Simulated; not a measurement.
## ZrPbO3 (model cell, started as cubic perovskite with Zr in the octahedra), mode at q = (0.25, -0.5, -0.5) of 190.1i cm⁻¹, pattern of space group no. 140: energy from the parent against largest atomic shift, fitted and tested on a withheld row

System: ZrPbO3 (model cell, started as cubic perovskite with Zr in the octahedra), mode at q = (0.25, -0.5, -0.5) of 190.1i cm⁻¹, pattern of space group no. 140, 4 Pb, 4 Zr and 12 O in the cell. Cell as run: a = 5.810, b = 5.810, c = 9.187 Å, angles 71.6, 71.6, 90.0°, 20 atoms. From the study “ZrPbO3 (model cell, started as cubic perovskite with Zr in the octahedra): a soft mode frozen in”.

Method: DFT LDA, scalar-relativistic, plane waves, PAW; PAW set soft_1. Settings shared by all rows: cutoff 420 eV. Each path keeps the symmetry of its pattern, so a lower phase may lie along a pattern not tried. Spin-orbit coupling is left out, which can matter for the heavy elements here. The starting cell was built on a prototype and not taken from a measurement, so the phase need not exist.

Results; the value marked ? is withheld:

| largest atomic shift (Å) | energy from the parent (meV/atom) |
| --- | --- |
| 0 | 0.00 |
| 0.04 | -0.68 |
| 0.08 | -2.66 |
| 0.14 | -7.75 |
| 0.22 | -17.18 |
| 0.32 | ? |
| 0.45 | -35.63 |
| 0.6 | -10.61 |

Choose a law, fit it, and give the withheld energy from the parent (largest atomic shift = 0.32 Å).

**Law.** Measured from the parent, where it is zero, the energy is expanded in even powers of the amplitude, as for a mode whose two signs are alike. In symbols, E = c2 u² + c4 u⁴ + c6 u⁶, with energy from the parent in meV/atom.

**Fit.** Least squares on 6 rows gives c2 = -419.415, c4 = 1355.58 and c6 = -756.696.

| largest atomic shift (Å) | computed | fit | computed − fit |
| --- | --- | --- | --- |
| 0.04 | -0.68 | -0.668 | -0.012 |
| 0.08 | -2.66 | -2.629 | -0.031 |
| 0.14 | -7.75 | -7.705 | -0.045 |
| 0.22 | -17.18 | -17.210 | 0.030 |
| 0.45 | -35.63 | -35.628 | -0.002 |
| 0.6 | -10.61 | -10.611 | 0.001 |

The quadratic term is negative, so the parent is unstable along this mode; the fit's minimum lies at u = 0.427 Å, 36 meV/atom down.

**Prediction.** At largest atomic shift = 0.32 Å the law predicts -29.546 meV/atom. The computed value is -29.33 meV/atom, 0.216 above the prediction (0.7 % of it). The row lies between fitted rows, so this is an interpolation. The miss is 8.4 times the rms residual of the fit, 0.026.

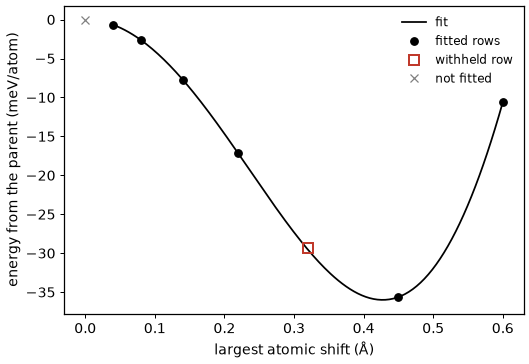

The rows, the fitted law and the withheld row.

Measured cost of this study's runs, whether or not they are used above (LDA, ZrPbO3, cutoff 420 eV), all on 4 threads of Arm Neoverse V1, shared host:

| run | atoms | k-mesh | q-mesh | runs | wall time |
| --- | --- | --- | --- | --- | --- |
| SCF | 5 | 4×4×4 | – | 1 | 0.86 s |
| cell relaxation | 5 | 8×8×8 | – | 2 | 3.1 to 9.2 s each |
| DFPT phonons | 5 | 8×8×8 | – | 1 | 78 s |
| cell relaxation | 5 | 12×12×12 | – | 1 | 7.1 s |
| DFPT phonons | 5 | 12×12×12 | – | 1 | 3.5 min |
| DFPT phonons | 5 | 12×12×12 | 4×4×4 | 1 | 40 min |
| SCF | 10 | 8×8×8 | – | 23 | 3.5 to 18 s each |
| cell relaxation | 10 | 8×8×8 | – | 5 | 17 s to 1.8 min each |
| DFPT phonons | 10 | 8×8×8 | – | 1 | 15 min |
| cell relaxation | 10 | 6×6×6 | – | 1 | 8.7 s |
| SCF | 20 | 6×6×6 | – | 8 | 17 to 19 s each |

[Hosts, paths, dates, database ids (printed as entryN), source tags and the programs' standing remarks are cut or masked in the printed files.]
